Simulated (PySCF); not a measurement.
# C4CrN4O4 ([Cr(NCO)4]2-): the cost of one run

Programs: PySCF 2.14.0, with routines of our own; each step states its level. All values are computed. Atoms count from 0.

## Step 1: The system as given

13 atoms, charge -2, states of the metal's open shell are computed; geometry from: model start, shaken.

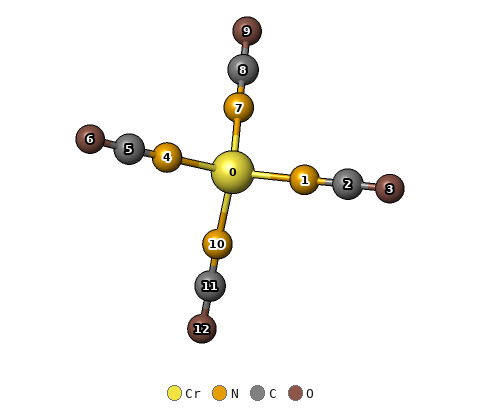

The starting geometry (chromium yellow, nitrogen amber, carbon grey, oxygen brown); sticks join atoms by distance alone.

## Step 2: Relaxing the molecule at PBE0-D3(BJ)/def2-SVP

Job settings and geometry (Å):

```
{"job": {"xc": "PBE0", "basis": "def2-SVP", "d3": "d3bj", "grid": 1, "maxiter": 45, "solvent": "water", "kind": "geom"}, "charge": -2, "metal": "Cr", "open_shell": "d4"}
Cr     0.000020     0.004480    -0.004110
N      1.300400     1.306940     0.851490
C      2.077280     2.096480     1.361900
O      2.836090     2.852750     1.881780
N     -1.312170    -1.327710     0.865930
C     -2.065950    -2.096540     1.362420
O     -2.873920    -2.864750     1.848800
N     -1.317280     1.294740    -0.862300
C     -2.074020     2.073570    -1.407030
O     -2.853480     2.844670    -1.874730
N      1.290800    -1.320920    -0.881040
C      2.064240    -2.060460    -1.381400
O      2.844910    -2.832140    -1.885180
```

On the command line:

```bash
$ OMP_NUM_THREADS=1 python lf_run.py task.json out
```

This one command runs all jobs of the session in turn.

**Question.** How long does this first job take on 1 thread of Intel Xeon Platinum 8488C, shared host, and how much memory does it need?

About 13 min, with a peak of 1.4 GiB.
